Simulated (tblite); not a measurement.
## C$_{3}$H$_{7}$FOSi: geometry relaxation (part 1 of 2)

- system: C$_{3}$H$_{7}$FOSi
- method: GFN2-xTB geometry optimisation, gas phase (tblite 0.8.0)

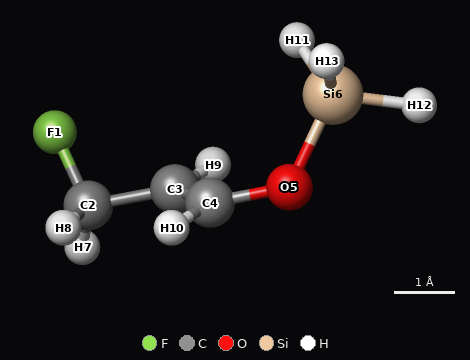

Fig. 1: The structure as given in the input (ball-and-stick view, seen at a tilt; atoms are numbered from 1 in the order of the input).

Summary

- outcome: converged
- total energy: −559.1774 eV
- hardware: 1 CPU thread, shared host
- wall time: 0.74 s
- peak memory: 0.18 GiB

Input file
```
{"job": {"kind": "relax", "xc": "GFN2-xTB", "basis": "xTB"}, "charge": 0, "multiplicity": 1}
F     -2.185000     1.886800     0.007900
C     -2.268300     0.507000    -0.119300
C     -0.870900     0.038200    -0.395800
C     -0.216400    -0.788800     0.374500
O      1.057500    -1.192700     0.079400
Si     2.439400    -0.176100     0.021000
H     -2.922100     0.246200    -0.964700
H     -2.559700     0.040900     0.856200
H     -0.339000     0.385800    -1.295400
H     -0.755100    -1.145400     1.285300
H      2.157100     1.183300    -0.498800
H      3.473100    -0.857500    -0.776700
H      2.985100    -0.127300     1.408700
```

The first line tells a small driver script what to run in tblite; the rest is the geometry in Å.

Launch command:
```bash
OMP_NUM_THREADS=1 python <driver script> task.json out
```

Output
```
step      E/eV     max force
  0    -558.67848    1.537
  1    -558.78442    1.409
  2    -558.89973    0.843
  3    -558.95717    0.626
  4    -558.98519    0.412
  5    -559.01233    0.379
  6    -559.02885    0.327
  7    -559.03940    0.224
  8    -559.04436    0.202
  9    -559.04863    0.161
 10    -559.05210    0.172
 11    -559.05504    0.148
 12    -559.05733    0.105
 13    -559.05905    0.102
 14    -559.06051    0.134
 15    -559.06196    0.129
 16    -559.06343    0.091
 17    -559.06483    0.096
 18    -559.06596    0.097
 19    -559.06682    0.093
 20    -559.06764    0.074
 21    -559.06868    0.084
 22    -559.07000    0.103
 23    -559.07149    0.112
 24    -559.07306    0.129
 25    -559.07494    0.131
 26    -559.07732    0.148
 27    -559.07997    0.152
 28    -559.08251    0.137
 29    -559.08489    0.117
 30    -559.08740    0.125
 31    -559.08980    0.106
 32    -559.09128    0.093
 33    -559.09207    0.075
 34    -559.09276    0.082
 35    -559.09333    0.066
 36    -559.09371    0.047
 37    -559.09394    0.041
 38    -559.09413    0.039
 39    -559.09435    0.041
 40    -559.09468    0.059
 41    -559.09509    0.066
 42    -559.09551    0.078
 43    -559.09591    0.049
 44    -559.09638    0.062
 45    -559.09692    0.064
 46    -559.09742    0.049
 47    -559.09786    0.048
 48    -559.09823    0.057
 49    -559.09862    0.062
 50    -559.09915    0.061
 51    -559.09978    0.071
 52    -559.10043    0.069
 53    -559.10099    0.062
 54    -559.10156    0.064
 55    -559.10245    0.077
 56    -559.10409    0.115
 57    -559.10654    0.133
 58    -559.10904    0.129
 59    -559.10920    0.194
 60    -559.11131    0.130
 61    -559.11235    0.096
 62    -559.11305    0.075
 63    -559.11428    0.067
 64    -559.11501    0.057
 65    -559.11550    0.040
 66    -559.11568    0.036
 67    -559.11587    0.033
 68    -559.11615    0.040
 69    -559.11646    0.044
 70    -559.11670    0.036
 71    -559.11686    0.034
 72    -559.11701    0.037
 73    -559.11720    0.036
 74    -559.11742    0.038
 75    -559.11759    0.026
 76    -559.11771    0.027
 77    -559.11782    0.025
 78    -559.11794    0.025
 79    -559.11810    0.025
 80    -559.11819    0.024
 81    -559.11829    0.023
 82    -559.11842    0.036
 83    -559.11864    0.045
 84    -559.11899    0.056
 85    -559.11963    0.093
 86    -559.11863    0.145
 87    -559.12106    0.126
 88    -559.12232    0.102
 89    -559.11762    0.307
 90    -559.12419    0.095
 91    -559.12527    0.062
 92    -559.12749    0.107
 93    -559.12925    0.142
 94    -559.13404    0.119
 95    -559.13743    0.185
 96    -559.14517    0.230
 97    -559.15068    0.162
 98    -559.14073    0.506
 99    -559.15823    0.258
100    -559.16033    0.100
101    -559.16325    0.081
102    -559.16436    0.086
103    -559.16516    0.102
104    -559.16595    0.081
105    -559.16640    0.092
106    -559.16695    0.062
107    -559.16820    0.080
108    -559.16901    0.071
109    -559.16988    0.066
110    -559.17027    0.051
111    -559.17051    0.046
112    -559.17075    0.043
113    -559.17111    0.041
114    -559.17138    0.062
115    -559.17177    0.064
116    -559.17297    0.097
117    -559.17359    0.093
118    -559.17419    0.049
119    -559.17449    0.034
120    -559.17471    0.031
121    -559.17485    0.029
122    -559.17495    0.021
123    -559.17500    0.017
124    -559.17504    0.016
125    -559.17508    0.019
126    -559.17516    0.022
127    -559.17526    0.026
128    -559.17542    0.029
129    -559.17560    0.034
130    -559.17578    0.035
131    -559.17592    0.027
132    -559.17603    0.024
133    -559.17611    0.021
134    -559.17616    0.014
135    -559.17618    0.013
136    -559.17620    0.012
137    -559.17623    0.020
138    -559.17629    0.030
139    -559.17639    0.038
140    -559.17656    0.047
141    -559.17677    0.047
142    -559.17697    0.034
143    -559.17711    0.030
144    -559.17720    0.033
145    -559.17729    0.028
146    -559.17735    0.017
147    -559.17737    0.010
148    -559.17738    0.007
```

Trajectory as extended XYZ (Å, eV, eV/Å), 17 of the 149 frames kept, from step=0 to step=148
```
13
Properties=species:S:1:pos:R:3:forces:R:3 step=0 energy=-558.67848
F    -2.1850    1.8868    0.0079   -0.6250  -0.3840   0.0640
C    -2.2683    0.5070   -0.1193    1.0410  -0.2790   0.2510
C    -0.8709    0.0382   -0.3958   -0.1120   0.5050  -1.4470
C    -0.2164   -0.7888    0.3745    0.6060  -0.6360   0.8260
O     1.0575   -1.1927    0.0794    0.5120   1.0590   0.5280
Si    2.4394   -0.1761    0.0210   -0.5340  -0.7130   0.4570
H    -2.9221    0.2462   -0.9647   -0.1250   0.3190   0.3950
H    -2.5597    0.0409    0.8562   -0.3110   0.6550  -0.7160
H    -0.3390    0.3858   -1.2954   -0.5940   0.0810   0.4130
H    -0.7551   -1.1454    1.2853    1.0810  -0.2130  -0.5370
H     2.1571    1.1833   -0.4988   -0.0710  -0.4490   0.1560
H     3.4731   -0.8575   -0.7767   -0.5290  -0.0400  -0.0180
H     2.9851   -0.1273    1.4087   -0.3380   0.0940  -0.3710
13
Properties=species:S:1:pos:R:3:forces:R:3 step=9 energy=-559.04863
F    -2.2474    1.8727    0.0140   -0.0210  -0.0690  -0.0210
C    -2.2407    0.4968   -0.1330    0.0240  -0.0440  -0.0350
C    -0.8518    0.0338   -0.4375   -0.0080  -0.0560   0.1080
C    -0.1581   -0.7646    0.3638   -0.0010   0.0260  -0.0400
O     1.1191   -1.1354    0.1610   -0.0480   0.0910  -0.1240
Si    2.4571   -0.1990    0.0684    0.0700   0.0900  -0.0380
H    -2.9497    0.2782   -0.9453    0.1140   0.0160   0.0740
H    -2.6050    0.0841    0.8147    0.0020  -0.0080  -0.0780
H    -0.3875    0.4419   -1.3248   -0.0350   0.0300   0.0710
H    -0.5888   -1.2136    1.2540   -0.0590   0.0390  -0.0150
H     2.1292    1.1247   -0.4754    0.0430  -0.0950   0.0710
H     3.3603   -0.9258   -0.8155   -0.1270  -0.0760   0.0390
H     2.9588   -0.0934    1.4381    0.0480   0.0550  -0.0140
13
Properties=species:S:1:pos:R:3:forces:R:3 step=18 energy=-559.06596
F    -2.2671    1.8612    0.0171   -0.0660  -0.0300   0.0050
C    -2.2464    0.4867   -0.1317   -0.0150  -0.0020  -0.0330
C    -0.8544    0.0445   -0.4269   -0.0030   0.0420   0.0590
C    -0.1532   -0.7527    0.3637   -0.0140  -0.0220  -0.0190
O     1.1174   -1.1116    0.1235    0.0110   0.0030   0.0510
Si    2.4669   -0.1954    0.0733    0.0590   0.0530  -0.0560
H    -2.9273    0.2607   -0.9614   -0.0200   0.0250   0.0330
H    -2.6262    0.0643    0.8052    0.0210   0.0020  -0.0670
H    -0.3910    0.4779   -1.3020   -0.0190  -0.0020   0.0330
H    -0.5784   -1.2129    1.2504   -0.0190   0.0050  -0.0010
H     2.1627    1.1362   -0.4547    0.0490  -0.0390  -0.0090
H     3.2967   -1.0027   -0.8052    0.0210  -0.0140   0.0080
H     2.9957   -0.0557    1.4311   -0.0040  -0.0200  -0.0040
13
Properties=species:S:1:pos:R:3:forces:R:3 step=28 energy=-559.08251
F    -2.4082    1.8387    0.0395    0.0720  -0.0660   0.0670
C    -2.2840    0.4728   -0.1396   -0.0240  -0.0150  -0.0380
C    -0.8620    0.0997   -0.3931    0.0010   0.0980   0.0510
C    -0.1597   -0.7063    0.3903   -0.0310  -0.0590  -0.0690
O     1.1183   -1.0416    0.1698    0.0130  -0.0150   0.0260
Si    2.5141   -0.2078    0.0488    0.0160   0.0520  -0.0010
H    -2.9268    0.2427   -0.9968    0.0030  -0.0820  -0.0200
H    -2.6688   -0.0062    0.7674   -0.0040   0.0520  -0.0410
H    -0.3779    0.5678   -1.2380   -0.0420   0.0500   0.0170
H    -0.6035   -1.2237    1.2368    0.0130   0.0550   0.0050
H     2.3088    1.1323   -0.5144    0.0220  -0.1320  -0.0280
H     3.2924   -1.1131   -0.7899   -0.0590   0.0750   0.0380
H     3.0528   -0.0548    1.4015    0.0210  -0.0140  -0.0060
13
Properties=species:S:1:pos:R:3:forces:R:3 step=37 energy=-559.09394
F    -2.4998    1.8039    0.0701    0.0050  -0.0280   0.0020
C    -2.3117    0.4528   -0.1477    0.0030  -0.0040  -0.0020
C    -0.8657    0.1566   -0.3643    0.0050   0.0250   0.0100
C    -0.1656   -0.6704    0.3991    0.0000   0.0070   0.0020
O     1.1203   -0.9882    0.2169    0.0030   0.0080   0.0140
Si    2.5458   -0.2195    0.0493    0.0010  -0.0060  -0.0220
H    -2.9104    0.2066   -1.0332    0.0060   0.0130  -0.0070
H    -2.7100   -0.0650    0.7301    0.0170  -0.0030   0.0020
H    -0.3888    0.6848   -1.1764    0.0160   0.0050   0.0070
H    -0.6253   -1.2123    1.2214   -0.0100  -0.0050  -0.0110
H     2.4236    1.0868   -0.5982   -0.0330  -0.0210   0.0130
H     3.2700   -1.1777   -0.7736   -0.0010  -0.0080   0.0130
H     3.1133   -0.0579    1.3888   -0.0140   0.0180  -0.0210
13
Properties=species:S:1:pos:R:3:forces:R:3 step=46 energy=-559.09742
F    -2.5305    1.7880    0.0930   -0.0140  -0.0450  -0.0050
C    -2.3063    0.4473   -0.1531    0.0160   0.0080   0.0050
C    -0.8512    0.1886   -0.3524    0.0120   0.0100   0.0060
C    -0.1672   -0.6560    0.4062   -0.0060  -0.0260   0.0020
O     1.1192   -0.9830    0.2619    0.0070  -0.0060  -0.0080
Si    2.5449   -0.2313    0.0377    0.0070   0.0180  -0.0150
H    -2.8860    0.2033   -1.0527    0.0080   0.0330   0.0280
H    -2.6939   -0.1035    0.7099   -0.0350   0.0270  -0.0220
H    -0.3697    0.7493   -1.1388    0.0350  -0.0180   0.0020
H    -0.6532   -1.2139    1.2014   -0.0200  -0.0270   0.0060
H     2.3983    1.0569   -0.6380    0.0040  -0.0150  -0.0200
H     3.2673   -1.2162   -0.7572   -0.0310   0.0190   0.0080
H     3.1239   -0.0292    1.3643    0.0180   0.0200   0.0140
13
Properties=species:S:1:pos:R:3:forces:R:3 step=56 energy=-559.10409
F    -2.5611    1.7751    0.1347    0.0510  -0.1010  -0.0190
C    -2.2910    0.4519   -0.1622    0.0490   0.0200  -0.0010
C    -0.8238    0.2192   -0.3085    0.0300  -0.0110   0.0100
C    -0.1743   -0.6695    0.4305   -0.0280  -0.0620   0.0180
O     1.1183   -0.9913    0.3423    0.0020   0.0930  -0.0020
Si    2.5226   -0.2255    0.0277    0.0470  -0.0890  -0.0350
H    -2.8257    0.2388   -1.0969   -0.0040   0.0240   0.0380
H    -2.6987   -0.1474    0.6593   -0.0530   0.0490  -0.0560
H    -0.2975    0.8093   -1.0430   -0.0420   0.0420   0.0110
H    -0.7016   -1.2765    1.1599   -0.0070  -0.0250   0.0450
H     2.3513    0.9997   -0.7468   -0.0120   0.0380  -0.0020
H     3.2278   -1.2504   -0.7308    0.0090   0.0010   0.0080
H     3.1494    0.0669    1.3161   -0.0410   0.0220  -0.0140
13
Properties=species:S:1:pos:R:3:forces:R:3 step=65 energy=-559.11550
F    -2.5805    1.7386    0.1901   -0.0120  -0.0040   0.0100
C    -2.2753    0.4460   -0.1856   -0.0040   0.0010  -0.0050
C    -0.7981    0.2490   -0.2235   -0.0030   0.0110  -0.0120
C    -0.1817   -0.6908    0.4784    0.0000   0.0040   0.0300
O     1.1272   -0.9420    0.4924    0.0030  -0.0110  -0.0380
Si    2.5065   -0.2321   -0.0085    0.0110  -0.0040  -0.0130
H    -2.7279    0.3082   -1.1753   -0.0040   0.0100  -0.0050
H    -2.7530   -0.2165    0.5437   -0.0010   0.0180  -0.0250
H    -0.2363    0.9342   -0.8400   -0.0230   0.0000   0.0090
H    -0.7416   -1.3819    1.1012    0.0150  -0.0170   0.0210
H     2.3126    0.8990   -0.9150   -0.0190  -0.0120  -0.0010
H     3.1812   -1.3308   -0.6897    0.0140   0.0070   0.0260
H     3.1624    0.2196    1.2141    0.0220  -0.0030   0.0040
```

Hardware: one thread of Arm Neoverse V1. The machine was shared with other jobs.
